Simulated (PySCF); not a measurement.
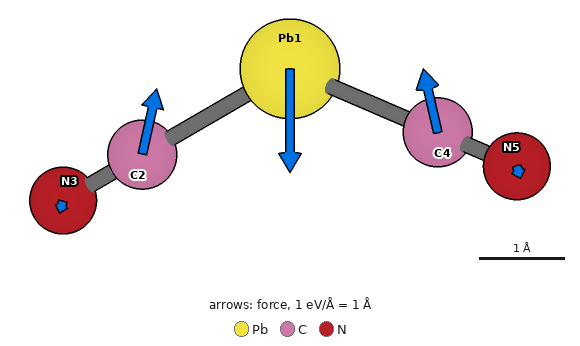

Starting geometry of PbC$_{2}$N$_{2}$ (charge +2) with the computed forces as blue arrows. The picture is a ball-and-stick view, seen at a tilt.

The calculation used RKS PBE0, Pb def2-SVP with ECP60, C def2-SVP, N def2-SVP; non-relativistic Hamiltonian with scalar-relativistic core potentials; density fitting in PySCF 2.14.0.

Input file:
```
mol = gto.M(atom='''
Pb     0.00000     0.00000    -0.23002
C      1.99440    -0.00000     0.66248
N      3.06230    -0.00000     1.14048
C     -1.99440     0.00000     0.66248
N     -3.06230     0.00000     1.14048''',
    basis={'Pb': 'def2-SVP', 'C': 'def2-SVP', 'N': 'def2-SVP'},
    ecp={'Pb': 'def2-SVP'},
    charge=2, spin=0)
mf = dft.RKS(mol, xc='PBE0')
mf.grids.atom_grid = (50, 194)  # f atoms: at least (60, 302), unpruned
mf = mf.density_fit()  # Pb def2-universal-JKFIT, C def2-universal-JKFIT, N def2-universal-JKFIT
mf.conv_tol = 1e-08; mf.max_cycle = 55
mf.kernel(dm0)
# quasi-Newton relaxation in Cartesian coordinates to a largest gradient under 0.00045 Eh/bohr, steps kept in the point group
```

Launched with:
```bash
OMP_NUM_THREADS=2 python run.py
```

Is this structure relaxed? If not, where do the atoms go?

It isn't relaxed: the largest force vector, on Pb1, is 1.26 eV/Å. The final displacements follow the starting forces only in part (cosine between the two patterns 0.49). The energy falls by 58.1 kJ/mol in 16 geometry steps. The largest force component goes from 1.3 to 0.0025 eV/Å. The largest move after the best rigid fit is that of Pb1, 0.90 Å. By element the largest moves are Pb 0.90 Å, N 0.49 Å, C 0.06 Å. Among the contacts that change: Pb1–C2 2.185 → 2.056 Å. Among the angles between lasting bonds that change: C2–Pb1–C4 131.8° → 180.0°. The run took 34 s on 2 threads of Arm Neoverse V2 (shared host), peak memory 0.53 GiB.
